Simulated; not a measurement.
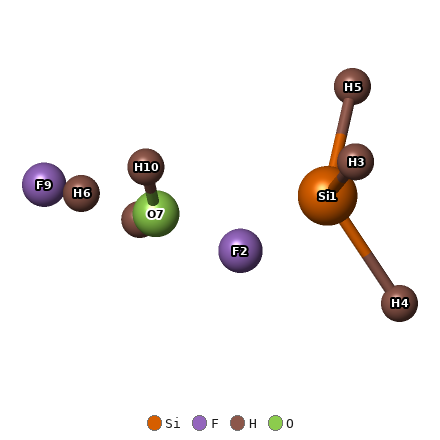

The system is the reacting system F2H6OSi (fragments FH₃Si + H₂O + FH where the first distance is long, H₄OSi + FH + FH where the second is long); the picture shows the reference structure. First axis: distance Si1–O7 (bond that forms). Second axis: distance Si1–F2 (bond that breaks). Relaxed at each point: all other coordinates. The grid has 9 × 9 points. Points are written as (first, second). Energies are in kcal/mol, from a guessed transition structure relaxed with its forming and breaking bonds held. Energies and slopes of some neighbouring points disagree (a jump in structure or state, or too coarse a mesh). The reference is spin-restricted, so regions where a bond is pulled apart into radicals lie too high. The calculation used RKS PBE0-D4/def2-SVP.

Its coordinates:

| atom | x (Å) | y (Å) | z (Å) |
| --- | --- | --- | --- |
| Si | -0.6812 | 0.4385 | -0.8779 |
| F | 0.3994 | -1.2458 | -0.7817 |
| H | -1.1863 | 1.8352 | -0.6101 |
| H | -0.1370 | 0.5152 | -2.2554 |
| H | -1.8566 | -0.4239 | -0.5891 |
| H | 0.8778 | -0.3030 | 1.3267 |
| O | 0.5828 | 0.7729 | 0.7192 |
| H | 0.7536 | -1.5672 | 0.3154 |
| F | 1.0406 | -1.4859 | 1.4753 |
| H | 0.2068 | 1.4642 | 1.2776 |

Range: distance Si1–O7 (bond that forms) from 1.593 to 3.093 Å; distance Si1–F2 (bond that breaks) from 1.539 to 3.039 Å.

Question: What will the energy surface look like?

Answer: The lowest grid point is at (2.640 Å, 1.650 Å), −26.1 kcal/mol from a guessed transition structure relaxed with its forming and breaking bonds held. Some other grid points that lie below all their computed neighbours, which need not make them true minima: (1.704 Å, 2.808 Å) (4.3 kcal/mol higher). The energy also falls towards the edge at (2.640 Å, 3.039 Å) (2.9 kcal/mol above the lowest), where a further well may lie outside the range. The highest grid point, (1.593 Å, 1.539 Å), lies 48.1 kcal/mol above the lowest.

| second ↓, first → | 1.593 | 1.704 | 1.858 | 2.033 | 2.224 | 2.427 | 2.640 | 2.862 | 3.093 |
| --- | --- | --- | --- | --- | --- | --- | --- | --- | --- |
| 3.039 | −16.7 | −21.4 | −16.6 | −4.0 | 11.0 | −23.0 | −23.2 | −22.9 | −22.1 |
| 2.808 | −16.9 | −21.8 | −17.1 | −4.6 | 10.9 | −19.9 | −20.1 | −19.9 | −19.6 |
| 2.586 | −16.5 | −21.7 | −17.3 | −5.1 | 10.1 | −16.2 | −16.7 | −17.0 | −17.2 |
| 2.373 | −15.0 | −20.6 | −16.8 | −5.3 | 9.0 | −12.5 | −13.7 | −14.4 | −14.5 |
| 2.170 | −12.2 | −18.4 | −15.5 | −5.3 | 1.7 | 4.4 | 6.8 | 8.8 | 10.7 |
| 1.979 | −7.3 | −14.4 | −13.2 | −10.2 | −10.9 | −10.0 | −8.9 | −7.6 | −6.1 |
| 1.804 | 2.0 | −10.0 | −15.6 | −18.9 | −21.3 | −21.8 | −21.6 | −20.9 | −19.8 |
| 1.650 | 8.9 | −4.7 | −14.4 | −20.7 | −24.1 | −25.6 | −26.1 | −25.8 | −25.0 |
| 1.539 | 22.0 | 7.8 | −5.7 | −13.0 | −17.0 | −19.1 | −20.0 | −20.0 | −19.4 |

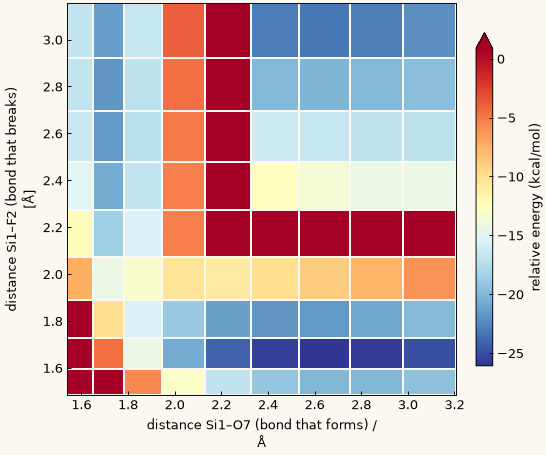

In the figure: one coloured cell a grid point, one colour for all values above the top of the scale.

Time for the 81 points that were run: 60 min on 1 thread of Arm Neoverse N1 (shared host).
